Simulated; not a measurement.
# A low-energy model for SrNiO3 (cubic perovskite) (Pm-3m): bands, U and J

How strongly is the local Coulomb interaction screened in SrNiO3 (cubic perovskite) (Pm-3m)?

Method: non-magnetic LDA, then constrained RPA, plane waves, PAW.

The structure was built from a prototype and need not be the compound's stable phase.

**1. Set-up**

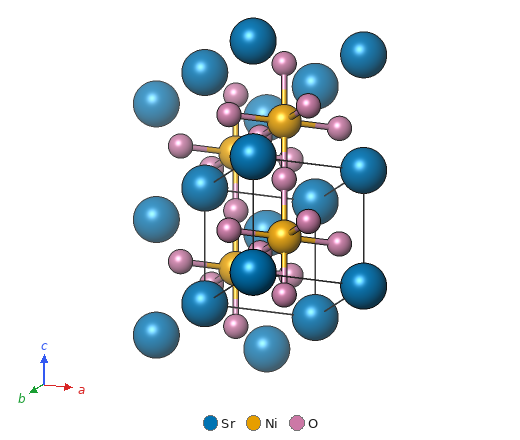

The starting structure, seen from a free direction (strontium blue, nickel orange, oxygen pink). 1×2×2 cells are drawn. Some periodic images of atoms are drawn too.

The structure was relaxed with LDA. The structure type comes from a generator and need not be one that this composition takes. The structure was generated from a model, not taken from a measurement. The runs that relaxed it are not among those shown. The program's search for lower electronic states was switched off, so nothing shows that the state found is the lowest. The default PAW set here is soft_2. Its files were made with PBE.

**2. LDA bands and orbital weights**

This step: DFT, LDA, plane waves, PAW.

The input, input.yaml:

```yaml
crystal:
  lattice:
    - [0.0, -3.73164954, 0.0]
    - [0.0, 0.0, 3.73164954]
    - [-3.73164954, 0.0, 0.0]
  atoms:
    - { symbol: Sr, position: [0.0, 0.0, 0.0] }
    - { symbol: Ni, position: [0.5, 0.5, 0.5] }
    - { symbol: O, position: [0.5, 0.5, 0.0] }
    - { symbol: O, position: [0.5, 0.0, 0.5] }
    - { symbol: O, position: [0.0, 0.5, 0.5] }
kpoints:
  mp_grid: { grid: [8, 8, 8] }
  band_path:
    path:
      - [[0.0, 0.0, 0.0], [0.0, 0.5, 0.0], [0.5, 0.5, 0.0], [0.0, 0.0, 0.0], [0.5, 0.5, 0.5], [0.0, 0.5, 0.0]]
      - [[0.5, 0.5, 0.5], [0.5, 0.5, 0.0]]
    npoints: 10
hamiltonian:
  xc: lda
scf:
  occupations: { method: gaussian, width: 0.08 }
  n_extra_bands: 19
  max_iter: 150
  lower_state_search: "off"
output:
  eigenvalues: true
  forces: true
  stress: true
  fatbands: true
  write_density: true
  write_potential: true
  elf: true
  volumetric_format: npy
```

Launch:

```
$ dft run input.yaml --threads 4 --pin off --max-ram 9216MiB --backend cpu --events-out ev --progress --plain --runs-dir out
```

Numbers of over 12 decimals in the logs are rounded to 6 here.

The log of the run:

```text
scf.n_extra_bands = 19 over 23 filled bands (N_el = 46.0): the run solves 42 bands
Engine: dft, aarch64-unknown-linux-gnu
Pseudopotentials: kind: paw
Pseudopotential: Sr, paw, valence charge 10, recommended cutoff 420 eV (normal), Sr.paw
Pseudopotential: Ni, paw, valence charge 18, recommended cutoff 420 eV (normal), Ni.paw
Pseudopotential: O, paw, valence charge 6, recommended cutoff 420 eV (normal), O.paw
Functional definition: SPW92
  exchange = slater_x
  correlation = pw_c
Crystal: 5 atoms, lattice volume = 51.964 Å³
Basis set: ecut = 420 eV, 1021 PW (Γ)
Bands: 42, of which v1, the nominal top of the filled ones, is band 23 counted from 1 (22 counted from 0)
Symmetry: 48 space group operations
Space group: Pm-3m (ITA 221), of the structure as read, at distance tolerance 3.7e-5 Å
k-points: 35 of 512
Non-local potential: Sr, projectors of the file, l = 0: 3, l = 1: 2, l = 2: 2
Non-local potential: Ni, projectors of the file, l = 0: 3, l = 1: 2, l = 2: 3, l = 3: 1
Non-local potential: O, projectors of the file, l = 0: 2, l = 1: 2, l = 2: 1
PAW form: soft (Blöchl's): semilocal exchange-correlation on the pseudo side does not see the compensation charge
PAW frozen core: Sr, regenerated for the run's functional, and the local potential with it (the file was generated under x = pbe(κ = 0.804, μ = 0.219515), c = pbe(β = 0.066725))
PAW frozen core: Ni, regenerated for the run's functional, and the local potential with it (the file was generated under x = pbe(κ = 0.804, μ = 0.219515), c = pbe(β = 0.066725))
PAW frozen core: O, regenerated for the run's functional, and the local potential with it (the file was generated under x = pbe(κ = 0.804, μ = 0.219515), c = pbe(β = 0.066725))
PAW one-centre angular grid: Sr, 110 points (default); XC on 64 Gauss nodes
PAW one-centre angular grid: Ni, 590 points (default); XC on 64 Gauss nodes
PAW one-centre angular grid: O, 110 points (default); XC on 64 Gauss nodes
Initial density: superposition of atomic densities (neutral atoms: chi_scale 0, normalization atom), corrected by the library's trained network
Initial wavefunctions: pseudopotential atomic-orbital guess
Functional: x = slater, c = lda
SCF iter   1: F=—  HF=-10884.166784 eV  |F-HF|=—  |Δ(HF+E_count)|=         —  Δρ=4.52e-2  dr2=9.66e-1  ethr=1.77e-3  ⟨swp⟩=6.9  Hψ=7137  notcnv=0  defer=310
preconditioner: auto → Kerker (q_TF=auto, 2.673 Å⁻¹)  [metal: Δε(μ)=0.036 eV  Ē_g=20.746 eV  σ=0.080 eV  W_gap=0.25  n_scr=18 (ndim 8)  ℏωp=30.9 eV  f_vac=0.000  D(μ)=5.82/eV (n_scr^D=80)]
SCF iter   2: F=—  HF=-10884.101136 eV  |F-HF|=—  |Δ(HF+E_count)|=   6.56e-2  Δρ=2.32e-2  dr2=2.72e-1  ethr=1.77e-3  ⟨swp⟩=1.7  Hψ=1786  notcnv=0  defer=352
SCF iter   3: F=—  HF=-10884.072542 eV  |F-HF|=—  |Δ(HF+E_count)|=   2.86e-2  Δρ=2.66e-3  dr2=1.29e-3  ethr=5.91e-4  ⟨swp⟩=2.5  Hψ=1607  notcnv=0  defer=377
SCF iter   4: F=—  HF=-10884.072222 eV  |F-HF|=—  |Δ(HF+E_count)|=   3.20e-4  Δρ=1.36e-3  dr2=5.02e-4  ethr=2.80e-6  ⟨swp⟩=2.1  Hψ=1842  notcnv=0  defer=377
SCF iter   5: F=—  HF=-10884.072191 eV  |F-HF|=—  |Δ(HF+E_count)|=   3.11e-5  Δρ=3.50e-4  dr2=5.67e-5  ethr=1.09e-6  ⟨swp⟩=1.0  Hψ=1092  notcnv=0  defer=377
SCF iter   6: F=—  HF=-10884.072176 eV  |F-HF|=—  |Δ(HF+E_count)|=   1.44e-5  Δρ=1.71e-4  dr2=1.86e-5  ethr=1.23e-7  ⟨swp⟩=1.0  Hψ=1092  notcnv=0  defer=377
SCF iter   7: F=—  HF=-10884.072171 eV  |F-HF|=—  |Δ(HF+E_count)|=   5.35e-6  Δρ=4.20e-5  dr2=1.82e-6  ethr=4.04e-8  ⟨swp⟩=2.4  Hψ=1510  notcnv=0  defer=377
SCF iter   8: F=-10884.072170 eV  HF=-10884.072170 eV  |F-HF|=8.66e-8  |Δ(HF+E_count)|=   6.71e-7  Δρ=1.37e-5  dr2=9.88e-8  ethr=2.17e-10  ⟨swp⟩=16.3  Hψ=12245  notcnv=0
SCF 1 converged in 8 iterations: F = -10884.072170 eV  dr2 = 9.88e-8
  greatest PAW one-centre occupation: 1.001 electrons in one spin orbital (limit 2), on the Ni atom at site 1 (counted from 0), in its partial waves of l = 1
NSCF: frozen V_eff on 62 k-points
SCF converged after 8 iterations
Free energy (F): -10884.072170 eV
Harris-Foulkes:  -10884.072170 eV  (|F-HF|=8.66e-8)
Internal energy: -10884.050350 eV  (E = F + TS)
E sigma→0 (E₀):  -10884.061260 eV
Entropy (-TS):   -0.021820 eV (-4.364 meV/atom)
Fermi energy:    10.770640 eV
--- Per-component energies (eV) ---
  E_band       = -406.634493
  E_kinetic    = 1048.764110
  E_local      = -6007.460285  (includes V_loc(G=0)·N_el)
  E_nonlocal   = 988.297620
  E_hartree    = 2389.300281
  E_xc         = -475.605817
  E_vxc        = -553.529193  (∫ρ·V_xc dr)
  E_paw        = -4591.739955  (= ΣΔE_a)
  E_vpaw       = -661.313177  (= ΣTr[D̂ρ^β])
  E_aug_tail   = 0.007284  (compensation charges beyond the density's cutoff)
  E_ewald      = -4236.632608
  E_core_change = 1.019020  (= ΣΔE_core)
  E_smearing   = -0.021820  (= −TS)
  E_closure    = -0.000000  (closes the sum)
  Σ components = -10884.072170   (vs F -10884.072170, Δ=0.00e0)
--- Forces (eV/Å), atoms counted from 1 ---
  atom   1  Sr     0.00000000    -0.00000000     0.00000000
  atom   2  Ni    -0.00000000     0.00000000    -0.00000000
  atom   3  O     -0.00000000    -0.00000000    -0.00000000
  atom   4  O     -0.00000000     0.00000000    -0.00000000
  atom   5  O     -0.00000000     0.00000000     0.00000000
  max |Σ_I F_I| component: 9.49e-29 eV/Å
--- Stress (GPa, compression-positive) ---
       -0.289500      -0.000000       0.000000
       -0.000000      -0.289500       0.000000
        0.000000       0.000000      -0.289500
  P = ⅓ Tr σ = -0.2895 GPa (-2.895 kbar)
--- Band table (eV; the first three rows and the last of 35) ---
  k-point 0: bands = [... 19 lower, 9.5082, 9.5466, 9.5466, 10.3213, 10.3213, 10.3213, 16.6546, 16.6546, ... 15 higher]
  k-point 1: bands = [... 19 lower, 9.5558, 9.6712, 9.6712, 10.3585, 10.3585, 10.7096, 16.9546, 16.9753, ... 15 higher]
  k-point 2: bands = [... 19 lower, 9.5580, 9.7604, 9.7604, 10.5591, 10.5591, 11.3538, 17.7412, 17.7628, ... 15 higher]
  k-point 34: bands = [... 19 lower, 10.8306, 10.8452, 10.8452, 10.8452, 14.2038, 14.2038, 18.6154, 18.6154, ... 15 higher]
```

The job ended after 3.2 s (4 threads of Arm Neoverse V1, shared host; peak memory 0.39 GiB; 12 s of CPU time).

This step gave:

- pressure: -0.2895 GPa

The electronic bands at the labelled points (eV, zero at the Fermi level):

| point | band 20 | band 21 | band 22 | band 23 | band 24 | band 25 | band 26 | band 27 |
| --- | --- | --- | --- | --- | --- | --- | --- | --- |
| Γ | -1.26 | -1.22 | -1.22 | -0.45 | -0.45 | -0.45 | 5.88 | 5.88 |
| X | -1.21 | -1.08 | -1.08 | 0.13 | 0.13 | 1.23 | 8.08 | 8.45 |
| M | -0.37 | -0.17 | -0.15 | -0.15 | -0.04 | 3.42 | 9.02 | 9.15 |
| Γ | -1.26 | -1.22 | -1.22 | -0.45 | -0.45 | -0.45 | 5.88 | 5.88 |
| R | 0.06 | 0.07 | 0.07 | 0.07 | 3.43 | 3.43 | 7.84 | 7.84 |
| X | -1.21 | -1.08 | -1.08 | 0.13 | 0.13 | 1.23 | 8.08 | 8.45 |
| jump to R | 0.06 | 0.07 | 0.07 | 0.07 | 3.43 | 3.43 | 7.84 | 7.84 |
| M | -0.37 | -0.17 | -0.15 | -0.15 | -0.04 | 3.42 | 9.02 | 9.15 |

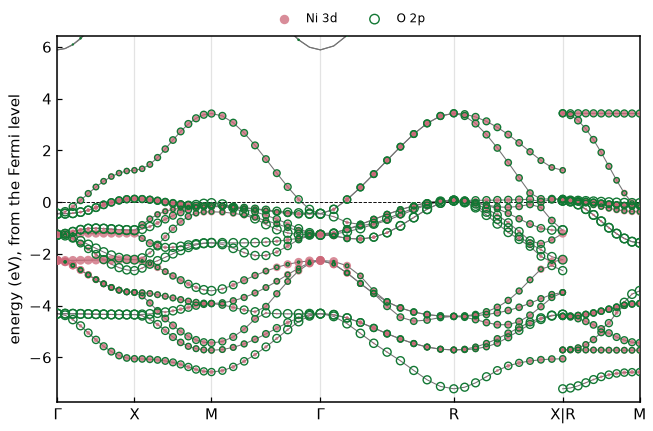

Electronic bands along the path; dots are coloured as in the legend, and their area grows with the weight.

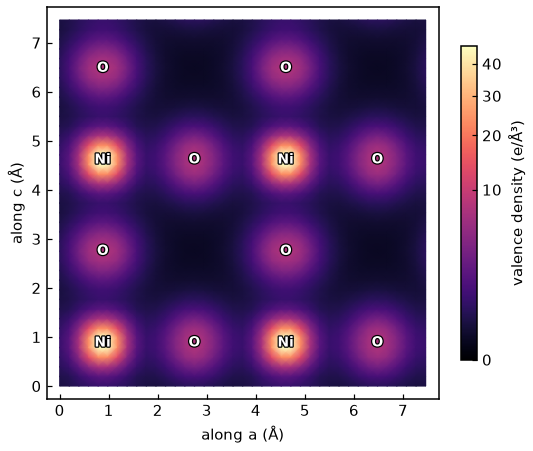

Valence density in the ac plane at fractional y = 0.500, with atoms of Ni and O within 0.2 Å of it. It is the smooth field of the valence electrons, not physical close to the nuclei. The map starts off the cell's origin, so that atoms lie inside it. The colour scale is stretched toward low values.

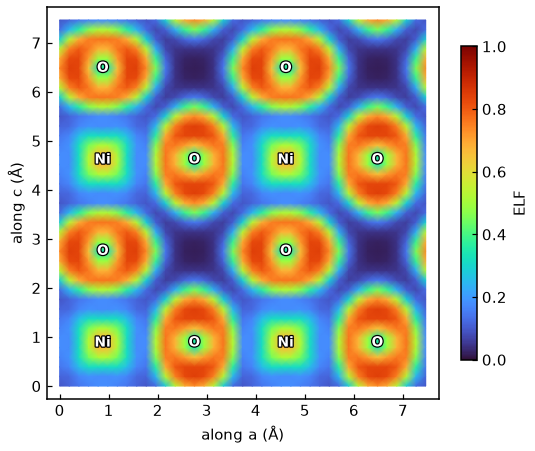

ELF in the ac plane at fractional y = 0.500, with atoms of Ni and O within 0.2 Å of it. It is the smooth field of the valence electrons, not physical close to the nuclei. The map starts off the cell's origin, so that atoms lie inside it.

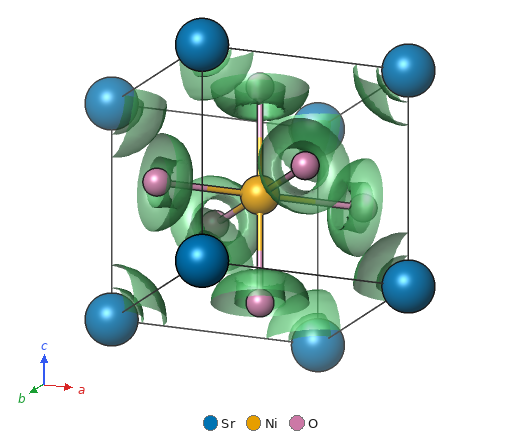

Surface of ELF = 0.79.

(Part 1 of 2 ends here.)

[Paths, hosts, dates, memory and timing lines, banners, echoed tables and standing remarks are left out of the program output.]

[Logs are printed without paths, hosts, clocks, repeated set-up lines and the standing remarks that a program may print on its own settings, such as how far it seeks lower states.]

[Runs of the session that timed out or met a known fault of the program may be left out.]

[Hosts, paths, dates, database ids (printed as entryN), source tags and the programs' standing remarks are cut or masked in the printed files.]
